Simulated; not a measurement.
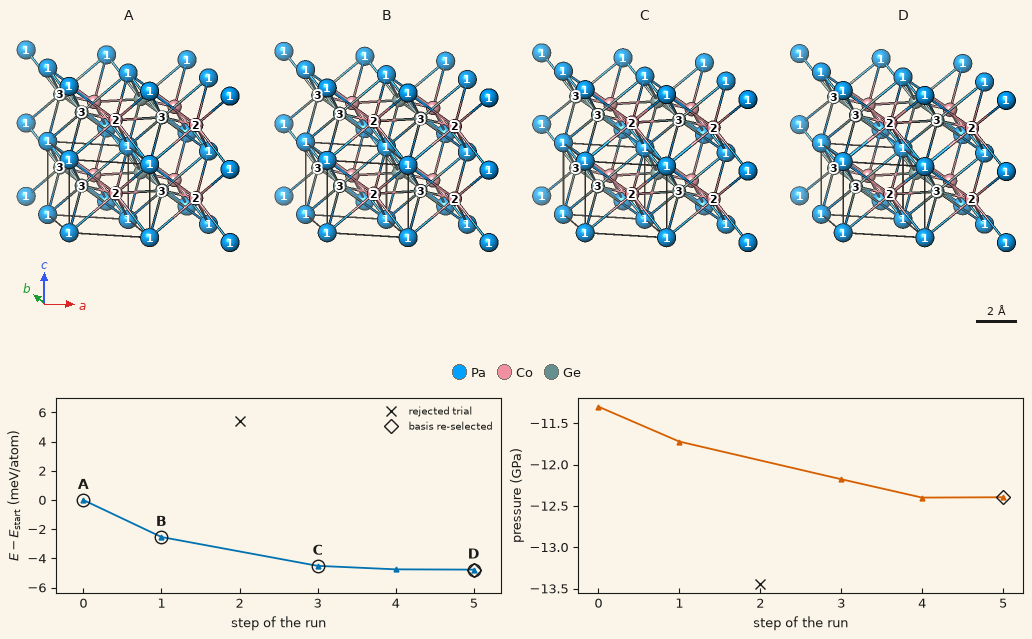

Frames of a relaxation of a crystal of PaCoGe (built on the BaPtSb type) (coarse preliminary run), marked on the history of the run. A ball-and-stick model of the cell of the calculation, repeated 2 × 2 × 2 with one cell outlined, seen slightly off an axis.

Case: volume 19.000 Å^3/atom.

Computed with DFT PBEsol, scalar-relativistic, plane waves, PAW. Set-up: plane-wave cutoff 420 eV; k-point mesh 6 × 6 × 4; occupations gaussian; smearing width 0.05 eV; collinear spin; cell relaxed at fixed volume; force threshold 0.04 eV/Å; at most 40 steps.

> What happens along the run?

After 3 accepted moves (5 points after the start) the energy has fallen by 4.8 meV per atom. All forces vanish by symmetry, so only the cell relaxes. The pressure goes from −11.30 to −12.40 GPa. The line search rejected the trial step at point 2 of the run. At 1 point the geometry stayed and the basis and grid were re-selected for the new cell (energy shift of less than 0.05 meV per atom at most each time). The atoms keep their places relative to the cell (all moves are under 0.005 Å). The drawn cell changes at constant volume: a = b 4.178 → 4.239 Å (+1.5 %), c 3.771 → 3.663 Å (−2.9 %). Among the contacts that change: Co2–Ge3 2.412 → 2.447 Å, Pa1–Ge3 3.062 → 3.057 Å, Pa1–Co2 3.062 → 3.057 Å. The space group stays P-6m2 (No. 187). The program noted that the starting moments weren't kept. The run took roughly 2.2 core-minutes on a shared host. From step 0 to 1: energy −2.5 meV per atom. From step 1 to 3: energy −2.0 meV per atom. From step 3 to 5: energy −0.3 meV per atom.

Limits of the set-up: the k-point mesh is coarse for a cell with partly filled bands.
